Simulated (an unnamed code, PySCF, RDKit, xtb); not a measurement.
# C2H7NZn: ranking a sample of isomers, part 2 of 2

A sample of isomers of C2H7NZn is drawn. Aim: find which of them has the lowest free energy at 298.15 K, then its properties. The sample is small against all isomers, and the most stable one of this formula need not be in it. One structure proposed beforehand is put among the starts (marked given), to see whether the search confirms or beats it.

xtb, the unnamed code and PySCF; isolated molecules. Earlier steps stand in the parts before.

### Step 12. c842 at CCSD(T)/def2-SVP

Input file input.yaml:

```yaml
basis:
  gaussian: {orbitals: def2-SVP}
crystal:
  periodic: [false, false, false]
  atoms:
    - {symbol: C, position_ang: [1.196869, -0.982431, -1.970658]}
    - {symbol: C, position_ang: [-0.419611, 0.216053, 1.386437]}
    - {symbol: "N", position_ang: [-1.157311, 1.463010, 1.197313]}
    - {symbol: Zn, position_ang: [0.381658, -0.400724, -0.300027]}
    - {symbol: H, position_ang: [1.366562, -0.131126, -2.650289]}
    - {symbol: H, position_ang: [-1.984426, 1.307701, 0.625101]}
    - {symbol: H, position_ang: [-1.508691, 1.817151, 2.087357]}
    - {symbol: H, position_ang: [-0.986675, -0.593207, 1.898271]}
    - {symbol: H, position_ang: [0.445022, 0.419709, 2.046155]}
    - {symbol: H, position_ang: [2.172647, -1.465299, -1.796835]}
    - {symbol: H, position_ang: [0.559355, -1.708035, -2.502125]}
correlation: {method: ccsd_t, frozen_orbitals: {"N": 1, Zn: 5, H: 0, C: 1}}
```

Started as:

```bash
$ dft run input.yaml --threads 2 --pin off --max-ram 5220MiB --events-out events.jsonl --progress --plain --runs-dir runs
```

Log (excerpt; [...] marks lines left out):

```text
Warning: RAYON_NUM_THREADS=2 ignored (pool sized by the plan → 2); use --threads N
Functional definition: HF
  name "HF"
[...]
1099 factors; integrals over basis functions are off by at most 1.2e-3 eV
[...]
mean field -52019.42109576 eV, -1911.6784652390 hartree, gradient 7.9e-6 eV, S^2 0.000000; 0 other end points of the search recorded, 0 dependent functions left out
8 core orbitals not correlated: weight in the atoms' cores, before any rotation towards them, 1.000 or more for the frozen orbitals, at most 0.000 for the correlated occupied ones
reference -52019.42109576 eV, -1911.6784652390 hartree; 20, 20 occupied and 80, 80 virtual orbitals, 1099 factors
second order -23.07157740 eV of doubles, -0.00000000 eV of singles
cycle   1  -22.62812216 eV  change    4.4e-1 eV  update   1.2e-1
[...]
cycle   9  -23.44106680 eV  change    7.0e-6 eV  update   4.1e-5
perturbative correction -0.69145612 eV, -0.0254105436 hartree
Total energy: -52043.55361868 eV, -1912.5653190988 hartree
```

Run time: 20 s. Hardware: 2 threads of Arm Neoverse V1, shared host; peak memory 0.59 GiB.

### Step 13. Free energies and the winner

Energies in kcal/mol from c754ar; G adds the thermal terms to the CCSD(T)/def2-SVP + MP2/def2-TZVPP - MP2/def2-SVP energy. The columns left of the relaxed level are at the tight-binding geometries, except for labels with r, relaxed at the screening level.

| label | SMILES | spin | r2SCAN-D4/def2-SVP | PBE0-D4/def2-SVP | HF/def2-SVP | MP2/def2-SVP | CCSD(T)/def2-SVP + MP2/def2-TZVPP - MP2/def2-SVP | G | share at equilibrium | T1 |
| --- | --- | --- | --- | --- | --- | --- | --- | --- | --- | --- |
| c754ar | [CH3][CH2][Zn][NH2] ‡ | singlet | 0.0 | 0.0 | 0.0 | 0.0 | 0.0 | 0.0 | 100.0 % | 0.012 |
| c842 | [CH3][Zn][CH2][NH2] ‡ | singlet | 24.1 | 14.7 | 15.7 | 15.9 | 18.7 | 19.3 | < 0.1 % | 0.011 |

‡ marks the bonded skeleton alone, with all bonds drawn single: no Lewis structure was assigned that passes a check against the bond lengths.

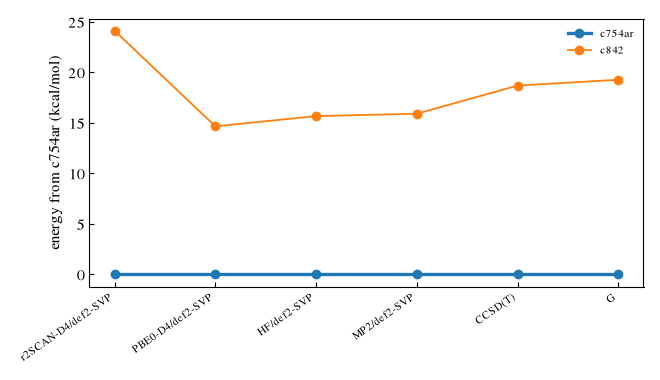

The finalists at each level, measured from c754ar.

Lowest found: c754ar, `[CH3][CH2][Zn][NH2]` ‡, a singlet of point group Cs. Bond lengths: C1–C2 1.527 Å, C2–Zn4 1.945 Å, N3–Zn4 1.823 Å, C1–H5 1.102 Å, C1–H6 1.104 Å, C1–H7 1.102 Å, C2–H8 1.105 Å, C2–H9 1.105 Å, N3–H10 1.017 Å, N3–H11 1.017 Å. Some angles: C1–C2–Zn4 115.8°, C2–Zn4–N3 175.7°, C1–C2–H8 110.1°, C1–C2–H9 110.1°, Zn4–C2–H8 107.6°, Zn4–C2–H9 107.6°, C2–C1–H5 112.1°, C2–C1–H6 112.2°, C2–C1–H7 112.1°, Zn4–N3–H10 119.0°.

```xyz
11

C    -1.1639    1.2866    0.5455
C    -0.3949    0.0475    0.9992
N     1.8165   -1.6741   -1.5160
Zn    0.7275   -0.7935   -0.3487
H    -1.8483    1.0679   -0.2903
H    -1.7801    1.7142    1.3559
H    -0.4919    2.0900    0.2019
H    -1.0967   -0.7187    1.3749
H     0.2484    0.2947    1.8629
H     2.6487   -1.2043   -1.8631
H     1.4001   -2.1676   -2.3014
```

‡ marks the bonded skeleton alone, with all bonds drawn single: no Lewis structure was assigned that passes a check against the bond lengths.

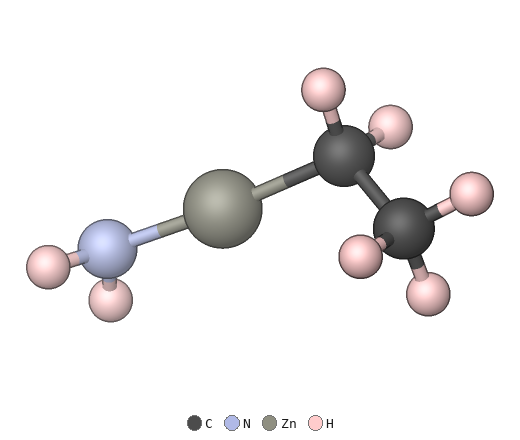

The lowest structure found, seen from a chosen angle (carbon dark grey, nitrogen light blue, zinc grey, hydrogen pink).

### Step 14. Density, orbitals and dipole (PBE0/def2-TZVPD)

Input file input.yaml:

```yaml
crystal:
  periodic: [false, false, false]
  atoms:
    - {symbol: C, position_ang: [-1.163859, 1.286588, 0.545547]}
    - {symbol: C, position_ang: [-0.394866, 0.047516, 0.999244]}
    - {symbol: N, position_ang: [1.816548, -1.674120, -1.516016]}
    - {symbol: Zn, position_ang: [0.727450, -0.793510, -0.348724]}
    - {symbol: H, position_ang: [-1.848294, 1.067925, -0.290342]}
    - {symbol: H, position_ang: [-1.780139, 1.714197, 1.355905]}
    - {symbol: H, position_ang: [-0.491925, 2.089968, 0.201938]}
    - {symbol: H, position_ang: [-1.096722, -0.718683, 1.374859]}
    - {symbol: H, position_ang: [0.248387, 0.294725, 1.862866]}
    - {symbol: H, position_ang: [2.648728, -1.204256, -1.863142]}
    - {symbol: H, position_ang: [1.400090, -2.167551, -2.301434]}
basis:
  gaussian:
    orbitals: def2-TZVPD
total_charge: 0
hamiltonian:
  xc: {name: PBE0}
output:
  forces: true
  orbitals: {seedname: orbitals}
```

Started as:

```bash
$ dft run input.yaml --threads 2 --pin off --max-ram 5220MiB --events-out events.jsonl --progress --plain --runs-dir runs
```

Log (excerpt; [...] marks lines left out):

```text
Warning: RAYON_NUM_THREADS=2 ignored (pool sized by the plan → 2); use --threads N
[... 2 set-up lines as earlier in the session ...]
[...]
1421 factors; their error is unknown
[...]
mean field -52088.39799344 eV, -1914.2133194745 hartree, gradient 2.7e-5 eV, S^2 0.000000; 0 other end points of the search recorded, 0 dependent functions left out
[...]
reference -52088.39804071 eV, -1914.2133212119 hartree; 28, 28 occupied and 197, 197 virtual orbitals, 1421 factors
[...]
Atom 6 at    -0.491925     2.089968     0.201938 Å, force    -0.162404    -0.217428     0.088663 eV/Å
Atom 7 at    -1.096722    -0.718683     1.374859 Å, force     0.176688     0.197427    -0.109265 eV/Å
Atom 8 at     0.248387     0.294725     1.862866 Å, force    -0.159718    -0.056105    -0.231545 eV/Å
Atom 9 at     2.648728    -1.204256    -1.863142 Å, force    -0.209213    -0.116397     0.112261 eV/Å
Atom 10 at     1.400090    -2.167551    -2.301434 Å, force     0.092865     0.116867     0.218249 eV/Å
Dipole moment:    -0.075790     0.127900    -0.066143 e Å
```

Run time: 11 s. Hardware: 2 threads of Arm Neoverse V1, shared host; peak memory 0.62 GiB.

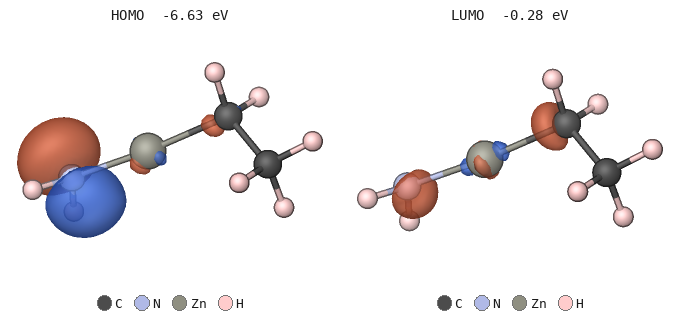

Frontier orbitals of this run, surfaces at ±0.2 Å^-3/2.

### Step 15. Frequencies after a tight-binding relaxation (GFN2-xTB)

Input file start.xyz:

```xyz
11
c754ar
C     -1.163859     1.286588     0.545547
C     -0.394866     0.047516     0.999244
N      1.816548    -1.674120    -1.516016
Zn     0.727450    -0.793510    -0.348724
H     -1.848294     1.067925    -0.290342
H     -1.780139     1.714197     1.355905
H     -0.491925     2.089968     0.201938
H     -1.096722    -0.718683     1.374859
H      0.248387     0.294725     1.862866
H      2.648728    -1.204256    -1.863142
H      1.400090    -2.167551    -2.301434
```

Started as:

```bash
$ xtb start.xyz --gfn 2 --ohess tight
```

Log (excerpt; [...] marks lines left out):

```text
[...]
         ::                     SUMMARY                     ::
         :::::::::::::::::::::::::::::::::::::::::::::::::::::
         :: total energy             -11.261062097789 Eh    ::
         :: gradient norm              0.000260329730 Eh/a0 ::
         :: HOMO-LUMO gap              3.671568316178 eV    ::
         ::.................................................::
         :: SCC energy               -11.402959826188 Eh    ::
         :: -> isotropic ES            0.056218353449 Eh    ::
         :: -> anisotropic ES          0.004163716308 Eh    ::
         :: -> anisotropic XC          0.007611062998 Eh    ::
         :: -> dispersion             -0.004404761155 Eh    ::
         :: repulsion energy           0.141897728400 Eh    ::
         :: add. restraining           0.000000000000 Eh    ::
         :: total charge               0.000000000000 e     ::
         :::::::::::::::::::::::::::::::::::::::::::::::::::::
[...]
          | TOTAL ENERGY              -11.261062097778 Eh   |
          | TOTAL ENTHALPY            -11.166203257176 Eh   |
          | TOTAL FREE ENERGY         -11.207005147912 Eh   |
          | GRADIENT NORM               0.000260305277 Eh/α |
[...]
```

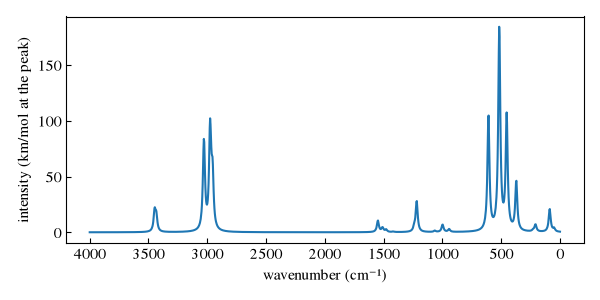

Harmonic infrared spectrum, unscaled, lines broadened by 10 cm⁻¹.

### Step 16. Electronic excitations (TD-PBE0/def2-SVPD)

An in-house driver calls PySCF's response routines at TD-PBE0/def2-SVPD; it has no typed input.

Log:

```text
coarse grid: 40224 points
cycle   1  E = -1913.7179818117  dE = -2.764e-01  |g| = 7.625e-01  |ddm| = 4.089e+00
cycle   2  E = -1913.5515536053  dE =  1.664e-01  |g| = 1.201e+00  |ddm| = 2.749e+00
cycle   3  E = -1913.8251953899  dE = -2.736e-01  |g| = 9.365e-02  |ddm| = 1.598e+00
cycle   4  E = -1913.8270786399  dE = -1.883e-03  |g| = 4.403e-02  |ddm| = 1.694e-01
cycle   5  E = -1913.8274960955  dE = -4.175e-04  |g| = 8.059e-03  |ddm| = 5.680e-02
cycle   6  E = -1913.8275080015  dE = -1.191e-05  |g| = 3.001e-03  |ddm| = 1.442e-02
cycle   7  E = -1913.8275096690  dE = -1.668e-06  |g| = 4.326e-04  |ddm| = 4.311e-03
final grid: 84056 points
cycle   8  E = -1913.8275298542  dE = -6.299e-09  |g| = 5.121e-04  |ddm| = 3.127e-03
cycle   9  E = -1913.8275297889  dE =  6.533e-08  |g| = 7.189e-04  |ddm| = 1.623e-03
cycle  10  E = -1913.8275299205  dE = -1.316e-07  |g| = 7.432e-05  |ddm| = 9.626e-04
cycle  11  E = -1913.8275299217  dE = -1.123e-09  |g| = 1.364e-05  |ddm| = 8.777e-05
cycle  12  E = -1913.8275299217  dE = -3.956e-11  |g| = 2.090e-06  |ddm| = 2.136e-05
converged SCF energy = -1913.8275299217

Static polarisability (au): isotropic 59.725, principal 48.772 53.000 77.403

Singlet excitations
state   eV       nm        f      main configurations
  1   5.2602    235.7   0.08032   H->L 0.88
  2   5.3489    231.8   0.00027   H->L+1 0.99
  3   6.0459    205.1   0.01197   H->L+2 0.87
  4   6.2871    197.2   0.10746   H-1->L 0.89
  5   6.3389    195.6   0.03396   H-1->L+1 0.99
  6   6.6907    185.3   0.01085   H->L+3 0.87
  7   6.8136    182.0   0.18519   H-1->L+2 0.84
  8   7.4974    165.4   0.04704   H-1->L+3 0.92

Triplet excitations (Tamm-Dancoff, eV): 4.7013 5.2695 5.3596
```

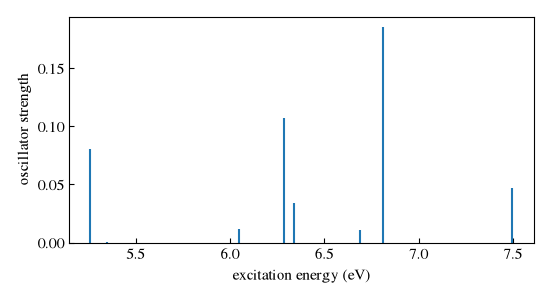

Vertical excitations as sticks.

The roots found:

| excited state | energy (eV) | strength |
| --- | --- | --- |
| 1 | 5.260 | 0.0803 |
| 2 | 5.349 | 0.0003 |
| 3 | 6.046 | 0.0120 |
| 4 | 6.287 | 0.1075 |
| 5 | 6.339 | 0.0340 |
| 6 | 6.691 | 0.0109 |
| 7 | 6.814 | 0.1852 |
| 8 | 7.497 | 0.0470 |

### Step 17. NMR shieldings (GIAO PBE0/pcSseg-1)

An in-house driver calls PySCF's response routines at GIAO PBE0/pcSseg-1; it has no typed input.

Log:

```text
coarse grid: 40224 points
cycle   1  E = -1913.8007381729  dE = -2.746e-01  |g| = 1.133e+00  |ddm| = 2.919e+00
cycle   2  E = -1913.5439556260  dE =  2.568e-01  |g| = 2.023e+00  |ddm| = 1.439e+00
cycle   3  E = -1913.9416487469  dE = -3.977e-01  |g| = 1.132e-01  |ddm| = 8.823e-01
cycle   4  E = -1913.9431441982  dE = -1.495e-03  |g| = 6.404e-02  |ddm| = 1.177e-01
cycle   5  E = -1913.9440535109  dE = -9.093e-04  |g| = 5.203e-03  |ddm| = 4.480e-02
cycle   6  E = -1913.9440566699  dE = -3.159e-06  |g| = 2.249e-03  |ddm| = 4.543e-03
final grid: 84056 points
cycle   7  E = -1913.9440847608  dE =  1.042e-06  |g| = 3.159e-03  |ddm| = 3.521e-03
cycle   8  E = -1913.9440821342  dE =  2.627e-06  |g| = 4.768e-03  |ddm| = 5.083e-03
cycle   9  E = -1913.9440869392  dE = -4.805e-06  |g| = 4.522e-04  |ddm| = 3.075e-03
cycle  10  E = -1913.9440869703  dE = -3.106e-08  |g| = 7.094e-05  |ddm| = 2.295e-04
cycle  11  E = -1913.9440869707  dE = -4.306e-10  |g| = 9.187e-06  |ddm| = 3.160e-05
converged SCF energy = -1913.9440869707

GIAO shielding tensors (ppm)
atom      isotropic    diamagn.    paramagn.     s11        s22        s33       span
  0 C      171.374     244.008     -72.634    163.106    164.962    186.052     22.945
  1 C      184.903     247.362     -62.459    177.745    179.558    197.406     19.660
  2 N      278.193     314.555     -36.362    239.513    288.315    306.750     67.237
  3 Zn    1533.505    2522.679    -989.174   1078.191   1082.263   2440.061   1361.870
  4 H       30.100      29.310       0.790     25.240     28.675     36.384     11.144
  5 H       29.853      27.592       2.261     24.510     27.274     37.776     13.265
  6 H       30.100      29.307       0.793     25.245     28.674     36.383     11.138
  7 H       30.798      29.950       0.847     25.318     29.300     37.775     12.456
  8 H       30.794      29.944       0.850     25.306     29.299     37.776     12.470
  9 H       32.106      30.615       1.491     24.097     26.616     45.605     21.508
 10 H       32.107      30.609       1.498     24.097     26.615     45.610     21.513
```

Isotropic shieldings (absolute, not shifts):

| atoms | shielding (ppm) |
| --- | --- |
| C1 | 171.4 |
| C2 | 184.9 |
| N3 | 278.2 |
| Zn4 | 1533.5 |
| H5 | 30.10 |
| H6 | 29.85 |
| H7 | 30.10 |
| H8 | 30.80 |
| H9 | 30.79 |
| H10 | 32.11 |
| H11 | 32.11 |

### Step 18. The cation at the same geometry (PBE0/def2-TZVPD)

Edit input.yaml of step 14 so:

```diff
@@ -15,9 +15,5 @@
 basis:
-  gaussian:
-    orbitals: def2-TZVPD
-total_charge: 0
-hamiltonian:
-  xc: {name: PBE0}
-output:
-  forces: true
-  orbitals: {seedname: orbitals}
+  gaussian: {orbitals: def2-TZVPD}
+hamiltonian: {xc: pbe0}
+magnetization: {spin_polarized: true, initial_magnetization: 1}
+total_charge: 1
```

Started as:

```bash
$ dft run input.yaml --threads 2 --pin off --max-ram 5220MiB --events-out events.jsonl --progress --plain --runs-dir runs
```

Log (excerpt; [...] marks lines left out):

```text
Warning: RAYON_NUM_THREADS=2 ignored (pool sized by the plan → 2); use --threads N
[... 2 set-up lines as earlier in the session ...]
[...]
1421 factors; their error is unknown
[...]
mean field -52079.69097255 eV, -1913.8933423587 hartree, gradient 5.6e-5 eV, S^2 0.765466; 2 other end points of the search recorded, 0 dependent functions left out
reference -52079.69101037 eV, -1913.8933437487 hartree; 28, 27 occupied and 197, 198 virtual orbitals, 1421 factors
Total energy: -52079.69101037 eV, -1913.8933437487 hartree
```

It took 16 s on 2 threads of Arm Neoverse V1, shared host; peak memory 0.78 GiB.

Difference from the parent: 8.71 eV.

### Step 19. The anion at the same geometry (PBE0/def2-TZVPD)

Input file input.yaml:

```yaml
crystal:
  periodic: [false, false, false]
  atoms:
    - symbol: C
      position_ang: [-1.163859, 1.286588, 0.545547]
    - symbol: C
      position_ang: [-0.394866, 0.047516, 0.999244]
    - symbol: "N"
      position_ang: [1.816548, -1.674120, -1.516016]
    - symbol: Zn
      position_ang: [0.727450, -0.793510, -0.348724]
    - symbol: H
      position_ang: [-1.848294, 1.067925, -0.290342]
    - symbol: H
      position_ang: [-1.780139, 1.714197, 1.355905]
    - symbol: H
      position_ang: [-0.491925, 2.089968, 0.201938]
    - symbol: H
      position_ang: [-1.096722, -0.718683, 1.374859]
    - symbol: H
      position_ang: [0.248387, 0.294725, 1.862866]
    - symbol: H
      position_ang: [2.648728, -1.204256, -1.863142]
    - symbol: H
      position_ang: [1.400090, -2.167551, -2.301434]
basis:
  gaussian:
    orbitals: def2-TZVPD
total_charge: -1
magnetization:
  spin_polarized: true
  initial_magnetization: 1
hamiltonian:
  xc: pbe0
scf:
  lower_state_search: "off"
```

Started as:

```bash
$ dft run input.yaml --threads 2 --pin off --max-ram 5220MiB --events-out events.jsonl --progress --plain --runs-dir runs
```

Log (excerpt; [...] marks lines left out):

```text
Warning: RAYON_NUM_THREADS=2 ignored (pool sized by the plan → 2); use --threads N
[... 2 set-up lines as earlier in the session ...]
[...]
1421 factors; their error is unknown
[...]
mean field -52087.76090388 eV, -1914.1899068653 hartree, gradient 4.5e-6 eV, S^2 0.750200; 0 other end points of the search recorded, 0 dependent functions left out
reference -52087.76095161 eV, -1914.1899086191 hartree; 29, 28 occupied and 196, 197 virtual orbitals, 1421 factors
Total energy: -52087.76095161 eV, -1914.1899086191 hartree
Checks for a lower state left out: stability, starts, cluster_reference, orbital_swaps, neighbouring_geometries, increment
```

Wall time 28 s (2 threads of Arm Neoverse V1, shared host); peak memory 0.77 GiB.

Parent less the species with the added electron: -0.64 eV. The extra electron isn't bound at this geometry, so the number measures the basis, not the molecule.

### Step 20. The triplet at the same geometry (PBE0/def2-TZVPD)

Input file input.yaml:

```yaml
basis:
  gaussian:
    orbitals: def2-TZVPD
crystal:
  periodic: [false, false, false]
  atoms:
    - {symbol: C, position_ang: [-1.163859, 1.286588, 0.545547]}
    - {symbol: C, position_ang: [-0.394866, 0.047516, 0.999244]}
    - {symbol: "N", position_ang: [1.816548, -1.674120, -1.516016]}
    - {symbol: Zn, position_ang: [0.727450, -0.793510, -0.348724]}
    - {symbol: H, position_ang: [-1.848294, 1.067925, -0.290342]}
    - {symbol: H, position_ang: [-1.780139, 1.714197, 1.355905]}
    - {symbol: H, position_ang: [-0.491925, 2.089968, 0.201938]}
    - {symbol: H, position_ang: [-1.096722, -0.718683, 1.374859]}
    - {symbol: H, position_ang: [0.248387, 0.294725, 1.862866]}
    - {symbol: H, position_ang: [2.648728, -1.204256, -1.863142]}
    - {symbol: H, position_ang: [1.400090, -2.167551, -2.301434]}
magnetization:
  spin_polarized: true
  initial_magnetization: 2
hamiltonian:
  xc: {name: PBE0}
```

Started as:

```bash
$ dft run input.yaml --threads 2 --pin off --max-ram 5220MiB --events-out events.jsonl --progress --plain --runs-dir runs
```

Log (excerpt; [...] marks lines left out):

```text
Warning: RAYON_NUM_THREADS=2 ignored (pool sized by the plan → 2); use --threads N
[... 2 set-up lines as earlier in the session ...]
[...]
1421 factors; their error is unknown
[...]
mean field -52083.76440712 eV, -1914.0430383183 hartree, gradient 2.3e-5 eV, S^2 2.005364; 7 other end points of the search recorded, 0 dependent functions left out
reference -52083.76450386 eV, -1914.0430418732 hartree; 29, 27 occupied and 196, 198 virtual orbitals, 1421 factors
Total energy: -52083.76450386 eV, -1914.0430418732 hartree
```

Run time: 32 s. Hardware: 2 threads of Arm Neoverse V1, shared host; peak memory 0.8 GiB.

It lies 4.63 eV above the singlet.

### Step 21. Results

This closing draws on all 2 parts.

| quantity | value |
| --- | --- |
| lowest structure found | [CH3][CH2][Zn][NH2] ‡, singlet, Cs |
| next finalist | [CH3][Zn][CH2][NH2] ‡, singlet, 19.3 kcal/mol higher in G |
| share at equilibrium, among the finalists | 100.0 % |
| funnel | 8 starts, 5 minima at GFN2-xTB, 7 screening runs, 1 rescued, 3 relaxed, 2 ranked |
| harmonic wavenumbers, lowest and highest (PBE0-D4/def2-SVP) | 41 and 3665 cm⁻¹ |
| rotational constants, same geometry | 0.8056, 0.07488, 0.0711 cm⁻¹ |
| dipole moment (PBE0/def2-TZVPD) | 0.78 D |
| HOMO energy (PBE0/def2-TZVPD) | -6.63 eV |
| LUMO energy (PBE0/def2-TZVPD) | -0.28 eV |
| HOMO–LUMO gap (PBE0/def2-TZVPD) | 6.35 eV |
| lowest excitation (TD-PBE0/def2-SVPD) | 5.26 eV (f = 0.080) |
| strongest of the states computed, same level | 6.81 eV (f = 0.185) |
| lowest triplet excitation, same level, Tamm-Dancoff | 4.70 eV |
| vertical ionisation energy | 8.71 eV |
| vertical electron affinity | -0.64 eV (unbound: the value depends on the basis) |
| vertical triplet less singlet | +4.63 eV |

**Reading.** The lowest structure found is `[CH3][CH2][Zn][NH2]` ‡. The margin of 19.3 kcal/mol over the next finalist is beyond the usual error of the last level; it says nothing of structures that weren't ranked. r2SCAN-D4/def2-SVP, PBE0-D4/def2-SVP, HF/def2-SVP and MP2/def2-SVP already put its bonding pattern lowest among the structures in one piece. The structure proposed beforehand is the winner. The search is not exhaustive (a finite list of starts, one conformer a finalist), so a lower isomer can't be ruled out. Only 1 drawn pattern was tried, so whole families of isomers are missing, and the result ranks this sample alone.

‡ marks the bonded skeleton alone, with all bonds drawn single: no Lewis structure was assigned that passes a check against the bond lengths.
